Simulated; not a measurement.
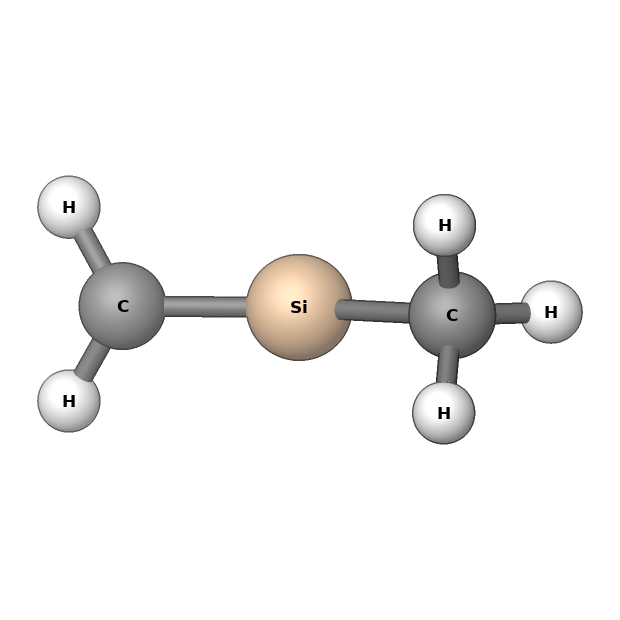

The picture shows a molecular structure as a ball-and-stick model. Every bond is drawn as one stick, whatever its order.

Charge +1, singlet. The computed structure is the end point of a PBE0-D4/def2-TZVP optimisation. No frequency run is at hand to confirm it as a minimum.

What is the molecular formula?

Answer. C₂H₅Si⁺, 8 atoms: 2 carbon, 5 hydrogen and 1 silicon.

Which point group does it belong to?

Answer. Cs.

The PBE0-D4/def2-TZVP run behind this (8 atoms in its input) took 15 s (wall time) on 2 threads of Arm Neoverse V2. The host was shared, so the time is rough. The program was a development build.
